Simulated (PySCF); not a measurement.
Run report: B$_{3}$SiN$_{3}$H$_{6}$O$_{2}$, geometry relaxation

- system: B$_{3}$SiN$_{3}$H$_{6}$O$_{2}$
- method: PBE0-D3(BJ)/def2-SVP geometry optimisation, gas phase (PySCF 2.14.0)

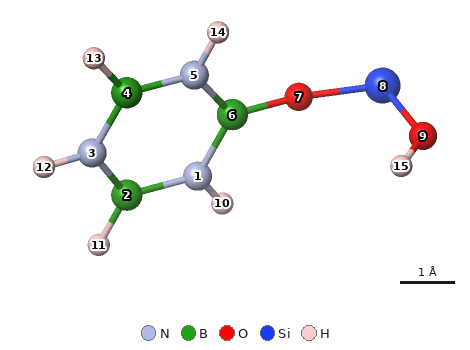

**Figure 1.** The starting structure (ball-and-stick view, seen at a tilt; atoms are numbered from 1 in the order of the input).

**Input file**
```
{"job": {"xc": "PBE0", "basis": "def2-SVP", "d3": "d3bj", "grid": 2, "kind": "geom", "shake": 0.01}, "charge": 0, "multiplicity": 1}
N      0.031705    -1.202678    -0.424873
B     -1.320541    -1.546586    -0.106532
N     -2.228154    -0.496954     0.227881
B     -1.804590     0.876615     0.246095
N     -0.501700     1.175164    -0.092734
B      0.460309     0.186076    -0.432384
O      1.733866     0.499234    -0.748016
Si     3.318083     0.809345    -0.876124
O      3.893859     0.668325     0.652312
H      0.671109    -1.896135    -0.673165
H     -1.664331    -2.668829    -0.102484
H     -3.151946    -0.735394     0.479510
H     -2.633231     1.728290     0.519947
H     -0.216550     2.147635    -0.083101
H      3.401187     0.430521     1.428338
```

The first line tells a small driver script what to run in PySCF; the rest is the geometry in Å.

Hardware: 1 CPU thread, shared host.

Launched with:
```bash
OMP_NUM_THREADS=1 python <driver script> task.json out
```

**The program's output**
```
step   0  E = -681.77485374  max force = 0.045476
step   1  E = -681.78209647  max force = 0.007764
step   2  E = -681.78225110  max force = 0.002796
step   3  E = -681.78226283  max force = 0.003303
step   4  E = -681.78232619  max force = 0.001268
step   5  E = -681.78234585  max force = 0.001281
step   6  E = -681.78238156  max force = 0.001243
step   7  E = -681.78243671  max force = 0.001181
step   8  E = -681.78251106  max force = 0.001135
step   9  E = -681.78262111  max force = 0.000975
step  10  E = -681.78280113  max force = 0.001170
step  11  E = -681.78282771  max force = 0.001500
step  12  E = -681.78290784  max force = 0.003972
step  13  E = -681.78299916  max force = 0.003784
step  14  E = -681.78320460  max force = 0.002744
step  15  E = -681.78309778  max force = 0.005619
step  16  E = -681.78349139  max force = 0.002418
step  17  E = -681.78356130  max force = 0.001478
step  18  E = -681.78358288  max force = 0.001385
step  19  E = -681.78360795  max force = 0.000628
step  20  E = -681.78361787  max force = 0.000161
optimisation converged
```

**Trajectory as extended XYZ (Å, eV, eV/Å), 7 of the 21 frames kept, from step=0 to step=20**
```
15
Properties=species:S:1:pos:R:3:forces:R:3 step=0 energy=-18552.03872
N     0.0317   -1.2027   -0.4249   -1.4912   2.1906   0.5297
B    -1.3205   -1.5466   -0.1065    0.4301   0.6767   0.0319
N    -2.2281   -0.4970    0.2279    1.5791   0.3833  -0.3074
B    -1.8046    0.8766    0.2461   -2.3385  -0.5606   0.3661
N    -0.5017    1.1752   -0.0927    1.3470   0.8418  -0.2147
B     0.4603    0.1861   -0.4324   -0.4954  -1.3541   0.0272
O     1.7339    0.4992   -0.7480   -0.5401   0.0320   0.0812
Si    3.3181    0.8094   -0.8761    1.2104   0.3875  -0.9162
O     3.8939    0.6683    0.6523    0.7239   0.1210   0.0355
H     0.6711   -1.8961   -0.6732    1.2083  -1.3430  -0.4632
H    -1.6643   -2.6688   -0.1025   -0.2878  -0.8930  -0.0255
H    -3.1519   -0.7354    0.4795   -1.1481  -0.1972   0.2721
H    -2.6332    1.7283    0.5200    0.2694   0.0006   0.0163
H    -0.2165    2.1476   -0.0831    0.0551  -0.0848  -0.0532
H     3.4012    0.4305    1.4283   -0.5222  -0.2006   0.6203
15
Properties=species:S:1:pos:R:3:forces:R:3 step=3 energy=-18552.24033
N     0.0933   -1.2055   -0.4013    0.0204   0.0072  -0.0049
B    -1.2495   -1.5708   -0.0923    0.0926   0.1699   0.0044
N    -2.1508   -0.5111    0.2301   -0.0443   0.0153   0.0224
B    -1.7643    0.8651    0.2439   -0.0194  -0.0443  -0.0366
N    -0.4105    1.1692   -0.0780    0.0079   0.0251   0.0150
B     0.5485    0.1561   -0.4054   -0.0906  -0.0938  -0.0290
O     1.8444    0.4735   -0.7117    0.0312  -0.0118   0.0950
Si    3.4597    0.7954   -0.9345    0.0139   0.0224  -0.1172
O     4.0705    0.6485    0.6060    0.0015  -0.0060   0.0250
H     0.7534   -1.9331   -0.6414    0.0214  -0.0008  -0.0068
H    -1.6047   -2.7262   -0.0998   -0.0087  -0.0074  -0.0036
H    -3.1079   -0.7455    0.4532   -0.0445   0.0034   0.0126
H    -2.5588    1.7407    0.5123    0.0470  -0.0499  -0.0041
H    -0.1105    2.1357   -0.0882   -0.0099  -0.0211   0.0034
H     3.4731    0.4252    1.3307   -0.0187  -0.0082   0.0246
15
Properties=species:S:1:pos:R:3:forces:R:3 step=7 energy=-18552.24507
N     0.0862   -1.2100   -0.3817   -0.0006   0.0131  -0.0070
B    -1.2630   -1.5591   -0.0916   -0.0403  -0.0512   0.0046
N    -2.1708   -0.5021    0.2196    0.0137  -0.0139  -0.0071
B    -1.7724    0.8680    0.2391    0.0086   0.0214   0.0088
N    -0.4112    1.1642   -0.0572   -0.0083  -0.0114  -0.0098
B     0.5457    0.1469   -0.3764    0.0169   0.0178  -0.0248
O     1.8488    0.4580   -0.6597    0.0201  -0.0052   0.0608
Si    3.4493    0.7885   -0.9645   -0.0009   0.0006  -0.0067
O     4.1177    0.6485    0.5553   -0.0194  -0.0026  -0.0180
H     0.7457   -1.9411   -0.6138   -0.0088   0.0004   0.0025
H    -1.6263   -2.7133   -0.1084    0.0034   0.0058   0.0013
H    -3.1334   -0.7323    0.4271    0.0155   0.0018  -0.0023
H    -2.5599    1.7475    0.4994   -0.0125   0.0160   0.0036
H    -0.1064    2.1286   -0.0573    0.0030   0.0057  -0.0005
H     3.5358    0.4250    1.2937    0.0095   0.0017  -0.0055
15
Properties=species:S:1:pos:R:3:forces:R:3 step=10 energy=-18552.25498
N     0.0559   -1.2246   -0.3301   -0.0045   0.0045  -0.0191
B    -1.3113   -1.5551   -0.1074    0.0083   0.0129   0.0068
N    -2.2121   -0.4831    0.1716   -0.0078   0.0026  -0.0019
B    -1.7927    0.8807    0.2255    0.0047  -0.0055   0.0023
N    -0.4144    1.1553   -0.0051   -0.0083   0.0017  -0.0156
B     0.5388    0.1240   -0.2892   -0.0257  -0.0040  -0.0012
O     1.8614    0.4131   -0.4941    0.0102  -0.0123   0.0602
Si    3.4021    0.7617   -1.0127    0.0301   0.0063  -0.0238
O     4.2477    0.6697    0.4193   -0.0190   0.0089  -0.0223
H     0.7137   -1.9652   -0.5345    0.0004  -0.0021   0.0027
H    -1.6926   -2.7022   -0.1513   -0.0016  -0.0020  -0.0008
H    -3.1867   -0.6979    0.3326   -0.0056  -0.0002   0.0019
H    -2.5770    1.7717    0.4597    0.0029  -0.0063  -0.0008
H    -0.0932    2.1141    0.0223    0.0040  -0.0033   0.0021
H     3.7462    0.4550    1.2170    0.0120  -0.0014   0.0094
15
Properties=species:S:1:pos:R:3:forces:R:3 step=13 energy=-18552.26037
N     0.0306   -1.2581   -0.2962   -0.0188   0.0117   0.0616
B    -1.3498   -1.5635   -0.1249   -0.0413  -0.0762  -0.0225
N    -2.2456   -0.4833    0.1372    0.0564  -0.0068   0.0013
B    -1.8002    0.8695    0.2291   -0.0305   0.0419   0.0015
N    -0.4114    1.1243    0.0475    0.0048  -0.0412   0.0560
B     0.5338    0.0797   -0.2108    0.0991   0.0640  -0.1946
O     1.8678    0.3574   -0.3835    0.0606  -0.0206   0.1284
Si    3.3465    0.7362   -1.0568   -0.1337  -0.0110  -0.0628
O     4.3186    0.7953    0.2883    0.0292  -0.0250   0.0702
H     0.6809   -2.0100   -0.4835   -0.0023   0.0125  -0.0047
H    -1.7497   -2.7031   -0.2039    0.0065   0.0053   0.0075
H    -3.2293   -0.6828    0.2612    0.0280   0.0010  -0.0035
H    -2.5759    1.7691    0.4525   -0.0139   0.0278   0.0046
H    -0.0700    2.0744    0.1089   -0.0155   0.0084  -0.0055
H     3.9395    0.6122    1.1584   -0.0284   0.0081  -0.0375
15
Properties=species:S:1:pos:R:3:forces:R:3 step=17 energy=-18552.27567
N     0.0164   -1.2785   -0.2236    0.0138  -0.0089   0.0044
B    -1.3747   -1.5700   -0.1302    0.0066   0.0127   0.0001
N    -2.2636   -0.4758    0.0950    0.0105   0.0067   0.0033
B    -1.8060    0.8696    0.2332   -0.0113   0.0038  -0.0024
N    -0.4044    1.1036    0.1333    0.0052  -0.0057  -0.0044
B     0.5370    0.0495   -0.0990   -0.0376  -0.0214   0.0093
O     1.8880    0.3001   -0.1728   -0.0079   0.0238   0.0312
Si    3.2044    0.6853   -1.1271   -0.0131   0.0006  -0.0289
O     4.3713    0.8673    0.0396    0.0760   0.0135  -0.0064
H     0.6683   -2.0363   -0.3789   -0.0005  -0.0050  -0.0045
H    -1.7853   -2.7026   -0.2367   -0.0008  -0.0029  -0.0016
H    -3.2549   -0.6614    0.1637   -0.0031   0.0011   0.0022
H    -2.5792    1.7795    0.4287    0.0044  -0.0047   0.0017
H    -0.0553    2.0476    0.2339   -0.0029  -0.0006  -0.0045
H     4.1238    0.7394    0.9647   -0.0393  -0.0129   0.0004
15
Properties=species:S:1:pos:R:3:forces:R:3 step=20 energy=-18552.27721
N     0.0277   -1.2716   -0.1932    0.0057  -0.0033   0.0005
B    -1.3626   -1.5717   -0.1139    0.0000   0.0024   0.0011
N    -2.2613   -0.4831    0.0989    0.0009  -0.0024  -0.0001
B    -1.8157    0.8663    0.2346    0.0003   0.0025   0.0019
N    -0.4147    1.1091    0.1484   -0.0051  -0.0021  -0.0066
B     0.5357    0.0610   -0.0702    0.0016  -0.0012  -0.0017
O     1.8868    0.3238   -0.1378   -0.0043   0.0059   0.0026
Si    3.1607    0.7101   -1.1522    0.0031   0.0028   0.0014
O     4.3831    0.8532   -0.0346   -0.0083  -0.0034  -0.0002
H     0.6857   -2.0254   -0.3422    0.0003  -0.0010   0.0003
H    -1.7649   -2.7073   -0.2224    0.0013  -0.0002  -0.0006
H    -3.2520   -0.6757    0.1578    0.0004   0.0000   0.0006
H    -2.5970    1.7715    0.4168   -0.0010  -0.0008   0.0006
H    -0.0732    2.0566    0.2429    0.0005  -0.0009   0.0016
H     4.1478    0.7005    0.8907    0.0046   0.0016  -0.0016
```

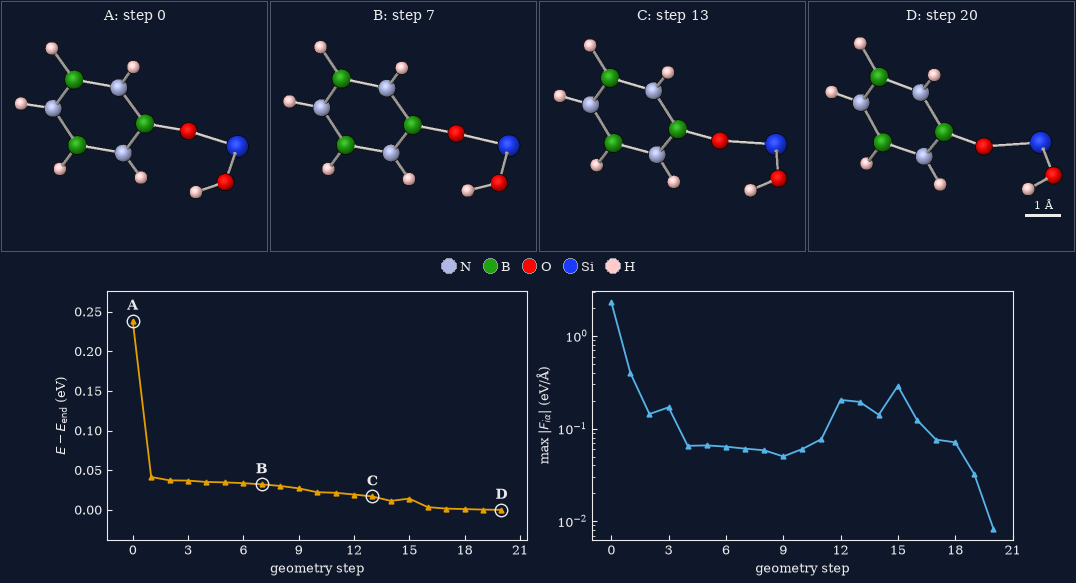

**Figure 2.** Frames of the relaxation (ball-and-stick view, seen at a tilt) above the curves, on which the letters mark them (steps are counted from 0).

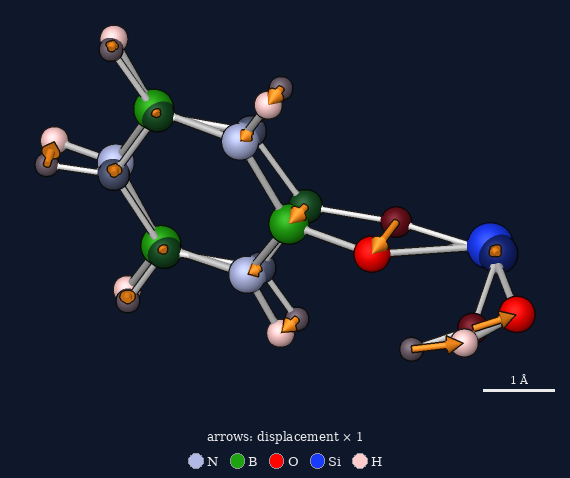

**Figure 3.** Start (faint) and end (solid) with the displacements as orange arrows, at true length (ball-and-stick view, seen at a tilt). The two geometries are laid on each other by the best rigid fit. The atom that moves furthest after the best rigid fit is H15 (0.76 Å). Largest moves by element: H 0.76 Å, O 0.72 Å, B 0.40 Å, N 0.26 Å, Si 0.24 Å. Among the contacts that change: O7–Si8 1.619 → 1.674 Å, B4–N5 1.379 → 1.425 Å, N1–H10 0.975 → 1.012 Å, B2–H11 1.174 → 1.210 Å. Among the angles that change: B6–O7–Si8 170.6° → 145.1°, Si8–O9–H15 127.0° → 116.8°, O7–Si8–O9 104.7° → 99.9°. The energy falls by 0.238 eV in 20 geometry steps. The largest force component goes from 2.3 to 0.0083 eV/Å. (Atoms are counted from 1 in the order of the input.)

**Key numbers**

- outcome: converged
- total energy: −681.783618 hartree
- dipole moment: 1.40 D
- point group: C1
- wall time: 5.9 min
- peak memory: 0.8 GiB

Hardware used: one thread of Arm Neoverse V1. The machine was shared with other jobs.
